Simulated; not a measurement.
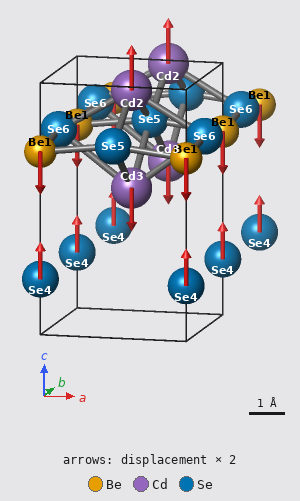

This is a relaxation of crystalline BeCd2Se3 (a generated structure, set up in P4mm) (coarse preliminary run). The starting structure is drawn; red arrows show the displacements (the part carried along by the change of the cell is left out), magnified 2 times.

A ball-and-stick model of the cell of the calculation, repeated 1 × 2 × 1 with one cell outlined, seen slightly off an axis.

All numbers below come from an electronic-structure code, DFT PBE, scalar-relativistic, plane waves, PAW.

The input:
```yaml
crystal:
  lattice:
    - [4.33440313, 0.0, 0.0]
    - [0.0, 4.33440313, 0.0]
    - [0.0, 0.0, 7.39046474]
  atoms:
    - { symbol: Be, position: [0.0, 0.0, 0.72714937] }
    - { symbol: Cd, position: [0.5, 0.5, 0.9305895] }
    - { symbol: Cd, position: [0.5, 0.5, 0.54259224] }
    - { symbol: Se, position: [0.0, 0.0, 0.22091543] }
    - { symbol: Se, position: [0.5, 0.0, 0.76177473] }
    - { symbol: Se, position: [0.0, 0.5, 0.76177473] }
basis:
  ecutwfc: 420
kpoints:
  mp_grid: { grid: [4, 4, 4] }
hamiltonian:
  xc: pbe
scf:
  occupations: { method: gaussian, width: 0.1 }
  lower_state_search: "off"
output:
  forces: true
  stress: true
  eigenvalues: true
relax:
  adjacent_minimum: "off"
  f_tol: 0.04
  max_steps: 70
  cell: { stress_tol: 0.4 }
```

Command:
```bash
dft run input.yaml --threads 1 --pin off --max-ram 2560MiB --backend cpu --events-out ev --progress --plain --runs-dir out
```

What happened in the run?

The energy falls by 752 meV per atom in 9 accepted moves (10 points after the start). Largest force component: 5.1 eV/Å at the start, 0.032 eV/Å at the end. Pressure: 15.28 GPa at the start and 0.06 GPa at the end. The SCF was repeated once at an unchanged geometry on a basis and grid sized afresh for the cell, which shifted the energy by 0.1 meV per atom at most. The largest move relative to the cell is that of Cd2, 0.67 Å along +c. Largest moves by element: Cd 0.67 Å, Be 0.64 Å, Se 0.55 Å. Cell: a = b 4.334 → 4.483 Å (+3.4 %), c 7.390 → 6.665 Å (−9.8 %). Volume −3.5 %. Near-neighbour distances that change, for instance: Cd2–Cd3 4.523 → 2.773 Å, Be1–Se4 3.741 → 2.188 Å, Cd2–Cd3 (another image) 2.867 → 3.892 Å, Cd3–Se4 3.879 → 3.311 Å. New near contacts form: Be1–Se4 (3.74 → 2.19 Å). Bond angles that change, for instance: Be1–Se6–Be1 166.5° → 136.4°, Se5–Be1–Se5 166.5° → 136.4°, Se5–Cd2–Se5 120.1° → 103.6°. The space group stays P4mm (No. 99). Cost: 72 s on 1 thread of Intel(R) Xeon(R) 6975P-C (Granite Rapids) (shared host), peak memory 0.44 GiB.
